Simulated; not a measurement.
**ZrTl2: a trial structure relaxed**

Aim: relax ZrTl2 from this start, MoSi2 (C11b) type (I4/mmm, No. 139), and see where it ends.

Method: DFT PBE, scalar-relativistic, plane waves, PAW.

1 further run of the same task is left out (it didn't finish).

## Step 1: The system as given

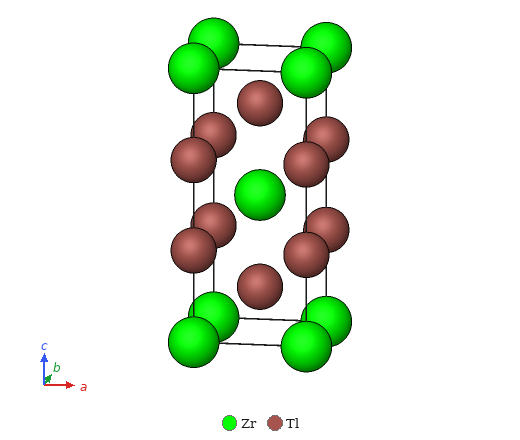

Start, viewed slightly off an axis; zirconium green, thallium brown. Atoms on the faces are drawn again on the opposite ones. The cell drawn here is the conventional one.

Coordinates:

```cif
data_structure
_symmetry_space_group_name_H-M 'P 1'
_symmetry_Int_Tables_number 1
_cell_length_a 5.4968
_cell_length_b 5.4968
_cell_length_c 5.4968
_cell_angle_alpha 138.639
_cell_angle_beta 138.639
_cell_angle_gamma 59.926
_cell_volume 71.78
loop_
_atom_site_label
_atom_site_type_symbol
_atom_site_fract_x
_atom_site_fract_y
_atom_site_fract_z
_atom_site_occupancy
Zr1 Zr 0.00000 0.00000 0.00000 1
Tl1 Tl 0.66500 0.66500 0.00000 1
Tl2 Tl 0.33500 0.33500 0.00000 1
```

## Step 2: A first look at the start

input.yaml reads:

```yaml
crystal:
  lattice:
    - [-1.9412514186, 1.9412514186, 4.7621323862]
    - [1.9412514186, -1.9412514186, 4.7621323862]
    - [1.9412514186, 1.9412514186, -4.7621323862]
  atoms:
    - { symbol: Zr, position: [0.0, 0.0, 0.0] }
    - { symbol: Tl, position: [0.665, 0.665, 0.0] }
    - { symbol: Tl, position: [0.335, 0.335, 0.0] }
basis:
  ecutwfc: 420
kpoints:
  mp_grid: { grid: [6, 6, 6] }
hamiltonian:
  xc: pbe
scf:
  occupations: { method: gaussian, width: 0.1 }
  lower_state_search: "off"
output:
  forces: true
  stress: true
  eigenvalues: true
```

Command:

```sh
$ dft run input.yaml --threads 1 --pin off --max-ram 2560MiB --backend cpu --events-out ev --progress --plain --runs-dir out
```

Output, cut to the lines that bear on the results:

```text
[...]
SCF converged after 6 iterations
Free energy (F): -27071.136119 eV
[...]
E sigma→0 (E₀):  -27071.123642 eV
Entropy (-TS):   -0.024955 eV (-8.318 meV/atom)
Fermi energy:    13.275661 eV
[...]
--- Forces (eV/Å), atoms counted from 1 ---
  atom   1  Zr     0.00000000     0.00000000    -0.00000000
  atom   2  Tl    -0.00000000    -0.00000000     0.24462673
  atom   3  Tl     0.00000000     0.00000000    -0.24462673
[...]
--- Stress (GPa, compression-positive) ---
        1.465179      -0.000000       0.000000
       -0.000000       1.465179      -0.000000
        0.000000       0.000000       8.520299
  P = ⅓ Tr σ = 3.8169 GPa (38.169 kbar)
--- Band table (eV; the first three rows and the last of 30) ---
  k-point 0: bands = ["-36.1443", "-14.1895", "-14.1323", "-14.1323", "1.4713", "1.5302", "1.6741", "1.7581", "1.7676", "1.7676", "1.9040", "1.9040", "1.9334", "2.1790", "3.1543", "10.2550", "10.3834", "12.6964", "12.9907", "12.9907", "15.0801", "17.0277", "17.3496"]
[...]
```

Run time: 2.4 s. Hardware: 1 thread of Intel Xeon Platinum 8488C (Sapphire Rapids), shared host; peak memory 0.39 GiB.

Read-out: pressure 3.8 GPa, largest force 0.24 eV/Å, gap on this mesh none (metal). The gap decides the next run's mesh: 16×16×16 points.

[end of part 1 of 3]
